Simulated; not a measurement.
The thorium ion Th³⁺; electrons: [Rn] 5f1 (5f5/2: 1). All runs are Dirac and spherical, computed with the in-house radial solver. Wanted, and plotted below: the eigenvalue (eV) of the 5f5/2 orbital by 8 methods.

The deepest is HCTH/407 (−23.41) and the shallowest exchange-only LDA (−21.50), a spread of 1.91 eV. In order (eV): HCTH/407 (−23.41), LDA (VWN5) (−23.08), PW91 (−22.90), B86b + PBE correlation (−22.84), RPBE (−22.78), revPBE (−22.77), SOGGA (−22.77), exchange-only LDA (−21.50).

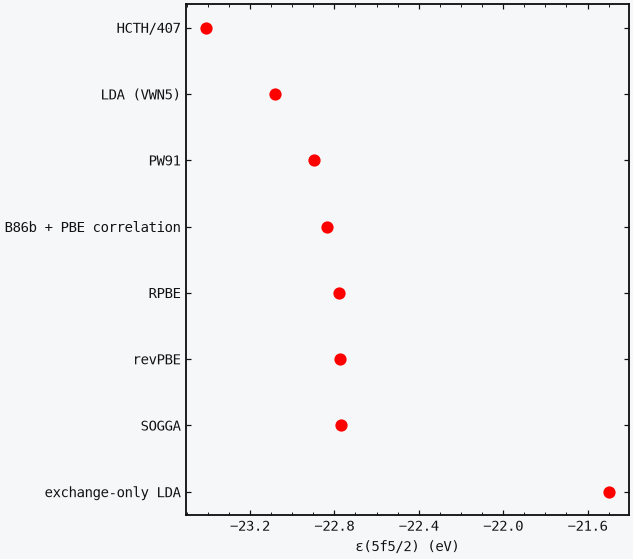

Timing: 8 timed runs behind this took 0.16 to 0.22 s of wall time each (median 0.17 s), on one thread (processor not recorded).
